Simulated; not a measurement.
Geometry relaxation, with input and output: AlSnH6ClO2 (part 1 of 2)

System: AlSnH6ClO2.
Method: RKS revPBE-D4/def2-SVP.

The input holds or restrains some coordinates. It belongs to a series of runs on one base structure; here: pulled along the bonds that form and break, towards end A. Figures and captions count atoms from 1; the log counts them from 0 in places.

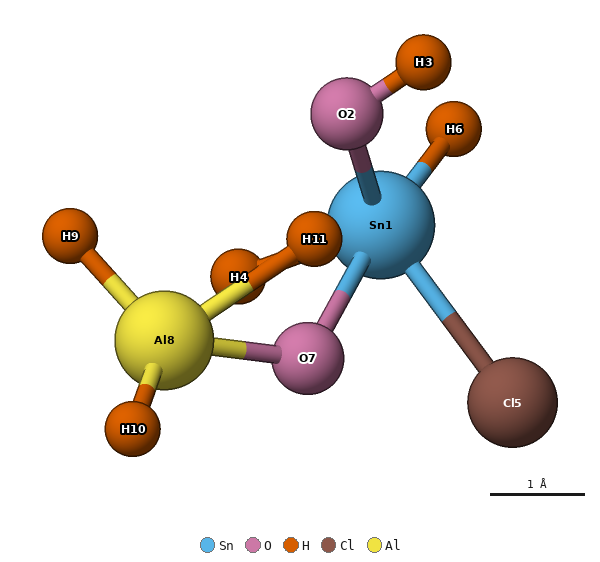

*The input geometry (ball-and-stick view, seen at a tilt; atoms are numbered from 1 in the order of the input). Sticks mark near contacts.*

Bond lengths as drawn: Al–H 1.56 to 1.95 Å, Al–O 1.78 Å, Cl–Sn 2.41 Å, H–O 1.01 Å, H–Sn 1.74 Å and O–Sn 2.26 to 2.31 Å.

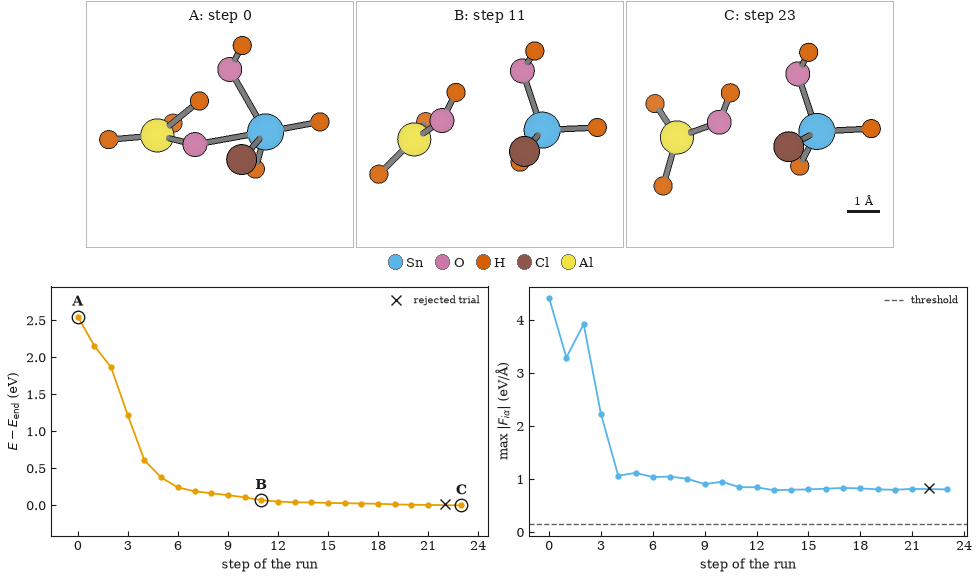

*Frames of the restrained relaxation (ball-and-stick view, seen at a tilt) above the curves, on which the letters mark them (the first geometry is step 0 here and step 1 in the log).*

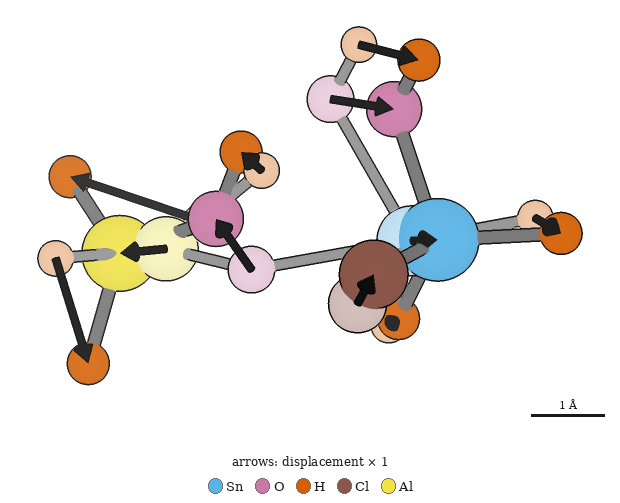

*Start (faint) and end (solid) with the displacements as black arrows, at true length (ball-and-stick view, seen at a tilt). The two geometries are laid on each other by the best rigid fit.*

The atom that moves furthest after the best rigid fit is H9 (1.92 Å). By element the largest moves are H 1.92 Å, O 1.05 Å, Al 0.72 Å, Cl 0.54 Å, Sn 0.43 Å. Among the contacts that change: Sn1–O7 2.260 → 3.159 Å, Al8–H11 1.955 → 2.401 Å, O7–H11 1.421 → 0.989 Å, Sn1–O2 2.310 → 1.986 Å. New bonds form: O7–H11 (1.42 → 0.99 Å). Bonds break: Sn1–O7 (2.26 → 3.16 Å). Among the angles that change: H4–Sn1–H6 109.5° → 116.4°, Cl5–Sn1–H6 109.5° → 104.4°, O7–Al8–H10 120.0° → 114.9°. The energy falls by 2.550 eV in 23 geometry steps. Largest force component: 4.4 eV/Å at the start, 0.81 eV/Å at the end. The line search rejected the trial step at point 22 (counted from 0) and went back. (Atoms are counted from 1 in the order of the input.)

These pictures come from the run below.

Input file:
```yaml
crystal:
  periodic: [false, false, false]
  atoms:
    - { symbol: Sn, position_ang: [0.0, 0.0, 0.0] }
    - { symbol: O, position_ang: [0.0, 0.0, 2.31] }
    - { symbol: H, position_ang: [-0.9095, -0.2814, 2.6471] }
    - { symbol: H, position_ang: [1.6408, 0.0, -0.5794] }
    - { symbol: Cl, position_ang: [-1.1351, 1.9666, -0.8025] }
    - { symbol: H, position_ang: [-0.8195, -1.4198, -0.5794] }
    - { symbol: O, position_ang: [0.8472, 1.9703, 0.7126] }
    - { symbol: Al, position_ang: [2.2479, 2.147, 1.7968] }
    - { symbol: H, position_ang: [3.104, 0.8989, 2.1748] }
    - { symbol: H, position_ang: [2.6192, 3.5499, 2.369] }
    - { symbol: H, position_ang: [0.5265, 1.2244, 1.8783] }
basis:
  gaussian: { orbitals: def2-SVP }
hamiltonian:
  xc: revpbe
  dispersion: d4
relax:
  f_tol: 0.15
  max_steps: 25
  restrain:
    - { distance: [0, 6], at: 3.16, k: 30.0 }
    - { distance: [10, 1], at: 2.21, k: 30.0 }
    - { distance: [0, 1], at: 1.96, k: 30.0 }
    - { distance: [10, 6], at: 1.01, k: 30.0 }
```

Launch command:
```bash
dft run input.yaml --threads 4 --pin off --max-ram 5120MiB --backend cpu --events-out ev --progress --plain --runs-dir out
```

The program's output:
```
The last accepted step is kept in [file] (removed where the run ends without a failure and the disk answers)
Engine: dft, aarch64-unknown-linux-gnu
Functional definition: revPBE
  parameter kappa = 1.245
  parameter beta = 0.06672455060314922
  exchange = pbe_x(kappa = kappa, mu = beta*pi^2/3)
  correlation = pbe_c(beta = beta)
1313 factors; their error is unknown
mean field evaluation 1: about -29118.1107 eV, gradient 7.4e1 eV
mean field evaluation 2: about -28980.6225 eV, gradient 2.1e2 eV
mean field evaluation 4: about -29126.5798 eV, gradient 3.4e1 eV
mean field evaluation 8: about -29128.9234 eV, gradient 3.7e-1 eV
mean field evaluation 16: about -29128.8830 eV, gradient 9.9e-5 eV
mean field -29128.88298785 eV, -1070.4667055374 hartree, gradient 2.5e-5 eV, S^2 0.000000; 0 other end points of the search recorded, 0 dependent functions left out
the calculation of the forces begins
reference -29128.88304984 eV, -1070.4667078157 hartree; 37, 37 occupied and 83, 83 virtual orbitals, 1313 factors
relax step   1: F+E_penalty+E_count = -29129.63000082 eV  Δ(F+E_penalty+E_count) = +0.000e0 eV  max|allowed force component| = 4.420e0 eV/Å  E_restraint = 26.33396778 eV  max|allowed force component, restraints' pulls added| = 2.795e1 eV/Å  Δτ_max = 0.0000 Å  (28 SCF iters, accepted)
  distance Sn 0 - O 6 = 2.2600 Å
  distance H 10 - O 1 = 1.4010 Å
  distance Sn 0 - O 1 = 2.3100 Å
  distance H 10 - O 6 = 1.4206 Å
these checks for a lower state are left out or cut short: starts, cluster_reference, orbital_swaps, neighbouring_geometries, increment
1313 factors; their error is unknown
mean field -29129.29865332 eV, -1070.4819809618 hartree, gradient 1.9e-5 eV, S^2 0.000000; 0 other end points of the search recorded, 0 dependent functions left out
[... from here on the field's lines of each further geometry are left out, up to the last ...]
relax step   2: F+E_penalty+E_count = -29130.02664023 eV  Δ(F+E_penalty+E_count) = -3.966e-1 eV  max|allowed force component| = 3.293e0 eV/Å  E_restraint = 10.73358946 eV  max|allowed force component, restraints' pulls added| = 1.912e1 eV/Å  Δτ_max = 0.1948 Å  (35 SCF iters, accepted)
relax step   3: F+E_penalty+E_count = -29130.31505654 eV  Δ(F+E_penalty+E_count) = -2.884e-1 eV  max|allowed force component| = 3.924e0 eV/Å  E_restraint = 3.01349346 eV  max|allowed force component, restraints' pulls added| = 7.317e0 eV/Å  Δτ_max = 0.1948 Å  (34 SCF iters, accepted)
relax step   4: F+E_penalty+E_count = -29130.96398296 eV  Δ(F+E_penalty+E_count) = -6.489e-1 eV  max|allowed force component| = 2.232e0 eV/Å  E_restraint = 0.26608511 eV  max|allowed force component, restraints' pulls added| = 2.986e0 eV/Å  Δτ_max = 0.1972 Å  (34 SCF iters, accepted)
relax step   5: F+E_penalty+E_count = -29131.57260519 eV  Δ(F+E_penalty+E_count) = -6.086e-1 eV  max|allowed force component| = 1.065e0 eV/Å  E_restraint = 0.02187401 eV  max|allowed force component, restraints' pulls added| = 8.345e-1 eV/Å  Δτ_max = 0.1949 Å  (30 SCF iters, accepted)
relax step   6: F+E_penalty+E_count = -29131.80294545 eV  Δ(F+E_penalty+E_count) = -2.303e-1 eV  max|allowed force component| = 1.119e0 eV/Å  E_restraint = 0.01471285 eV  max|allowed force component, restraints' pulls added| = 8.252e-1 eV/Å  Δτ_max = 0.1948 Å  (30 SCF iters, accepted)
relax step   7: F+E_penalty+E_count = -29131.93736399 eV  Δ(F+E_penalty+E_count) = -1.344e-1 eV  max|allowed force component| = 1.040e0 eV/Å  E_restraint = 0.01825271 eV  max|allowed force component, restraints' pulls added| = 5.214e-1 eV/Å  Δτ_max = 0.2000 Å  (30 SCF iters, accepted)
relax step   8: F+E_penalty+E_count = -29131.98900283 eV  Δ(F+E_penalty+E_count) = -5.164e-2 eV  max|allowed force component| = 1.049e0 eV/Å  E_restraint = 0.01865441 eV  max|allowed force component, restraints' pulls added| = 7.073e-1 eV/Å  Δτ_max = 0.1998 Å  (29 SCF iters, accepted)
relax step   9: F+E_penalty+E_count = -29132.01596958 eV  Δ(F+E_penalty+E_count) = -2.697e-2 eV  max|allowed force component| = 1.007e0 eV/Å  E_restraint = 0.02214664 eV  max|allowed force component, restraints' pulls added| = 1.007e0 eV/Å  Δτ_max = 0.1978 Å  (29 SCF iters, accepted)
relax step  10: F+E_penalty+E_count = -29132.04151995 eV  Δ(F+E_penalty+E_count) = -2.555e-2 eV  max|allowed force component| = 9.071e-1 eV/Å  E_restraint = 0.01854632 eV  max|allowed force component, restraints' pulls added| = 8.061e-1 eV/Å  Δτ_max = 0.1669 Å  (29 SCF iters, accepted)
relax step  11: F+E_penalty+E_count = -29132.07186952 eV  Δ(F+E_penalty+E_count) = -3.035e-2 eV  max|allowed force component| = 9.511e-1 eV/Å  E_restraint = 0.01970840 eV  max|allowed force component, restraints' pulls added| = 6.451e-1 eV/Å  Δτ_max = 0.1693 Å  (28 SCF iters, accepted)
relax step  12: F+E_penalty+E_count = -29132.10948616 eV  Δ(F+E_penalty+E_count) = -3.762e-2 eV  max|allowed force component| = 8.499e-1 eV/Å  E_restraint = 0.01912815 eV  max|allowed force component, restraints' pulls added| = 2.031e-1 eV/Å  Δτ_max = 0.2000 Å  (29 SCF iters, accepted)
relax step  13: F+E_penalty+E_count = -29132.12910811 eV  Δ(F+E_penalty+E_count) = -1.962e-2 eV  max|allowed force component| = 8.469e-1 eV/Å  E_restraint = 0.01848485 eV  max|allowed force component, restraints' pulls added| = 7.800e-2 eV/Å  Δτ_max = 0.1997 Å  (28 SCF iters, accepted)
relax step  14: F+E_penalty+E_count = -29132.13833494 eV  Δ(F+E_penalty+E_count) = -9.227e-3 eV  max|allowed force component| = 7.924e-1 eV/Å  E_restraint = 0.01793957 eV  max|allowed force component, restraints' pulls added| = 1.817e-1 eV/Å  Δτ_max = 0.1961 Å  (28 SCF iters, accepted)
relax step  15: F+E_penalty+E_count = -29132.14037449 eV  Δ(F+E_penalty+E_count) = -2.040e-3 eV  max|allowed force component| = 8.001e-1 eV/Å  E_restraint = 0.01762121 eV  max|allowed force component, restraints' pulls added| = 1.947e-1 eV/Å  Δτ_max = 0.1344 Å  (27 SCF iters, accepted)
relax step  16: F+E_penalty+E_count = -29132.14711234 eV  Δ(F+E_penalty+E_count) = -6.738e-3 eV  max|allowed force component| = 8.077e-1 eV/Å  E_restraint = 0.01756162 eV  max|allowed force component, restraints' pulls added| = 8.425e-2 eV/Å  Δτ_max = 0.0611 Å  (29 SCF iters, accepted)
relax step  17: F+E_penalty+E_count = -29132.15075632 eV  Δ(F+E_penalty+E_count) = -3.644e-3 eV  max|allowed force component| = 8.204e-1 eV/Å  E_restraint = 0.01687975 eV  max|allowed force component, restraints' pulls added| = 1.248e-1 eV/Å  Δτ_max = 0.1674 Å  (28 SCF iters, accepted)
relax step  18: F+E_penalty+E_count = -29132.15484685 eV  Δ(F+E_penalty+E_count) = -4.091e-3 eV  max|allowed force component| = 8.348e-1 eV/Å  E_restraint = 0.01629430 eV  max|allowed force component, restraints' pulls added| = 2.243e-1 eV/Å  Δτ_max = 0.1641 Å  (28 SCF iters, accepted)
relax step  19: F+E_penalty+E_count = -29132.15862712 eV  Δ(F+E_penalty+E_count) = -3.780e-3 eV  max|allowed force component| = 8.267e-1 eV/Å  E_restraint = 0.01634031 eV  max|allowed force component, restraints' pulls added| = 2.281e-1 eV/Å  Δτ_max = 0.0770 Å  (29 SCF iters, accepted)
relax step  20: F+E_penalty+E_count = -29132.16659001 eV  Δ(F+E_penalty+E_count) = -7.963e-3 eV  max|allowed force component| = 8.079e-1 eV/Å  E_restraint = 0.01713888 eV  max|allowed force component, restraints' pulls added| = 2.104e-1 eV/Å  Δτ_max = 0.1950 Å  (28 SCF iters, accepted)
relax step  21: F+E_penalty+E_count = -29132.17150735 eV  Δ(F+E_penalty+E_count) = -4.917e-3 eV  max|allowed force component| = 7.996e-1 eV/Å  E_restraint = 0.01771317 eV  max|allowed force component, restraints' pulls added| = 2.186e-1 eV/Å  Δτ_max = 0.1671 Å  (28 SCF iters, accepted)
relax step  22: F+E_penalty+E_count = -29132.17431907 eV  Δ(F+E_penalty+E_count) = -2.812e-3 eV  max|allowed force component| = 8.171e-1 eV/Å  E_restraint = 0.01731846 eV  max|allowed force component, restraints' pulls added| = 2.128e-1 eV/Å  Δτ_max = 0.1199 Å  (29 SCF iters, accepted)
relax step  23: F+E_penalty+E_count = -29132.16719982 eV  Δ(F+E_penalty+E_count) = +7.119e-3 eV  max|allowed force component| = 8.361e-1 eV/Å  E_restraint = 0.01721697 eV  max|allowed force component, restraints' pulls added| = 3.630e-1 eV/Å  Δτ_max = 0.1951 Å  (29 SCF iters, rejected (line search))
the calculation of the forces begins
reference -29131.57670863 eV, -1070.5656979501 hartree; 37, 37 occupied and 83, 83 virtual orbitals, 1313 factors
```

The revPBE-D4/def2-SVP relaxation behind this (11 atoms in its input) needed 34 s on 4 threads of Arm Neoverse V2, with a peak memory of 0.18 GiB. The host was shared, so the time is rough. The program was a development build.
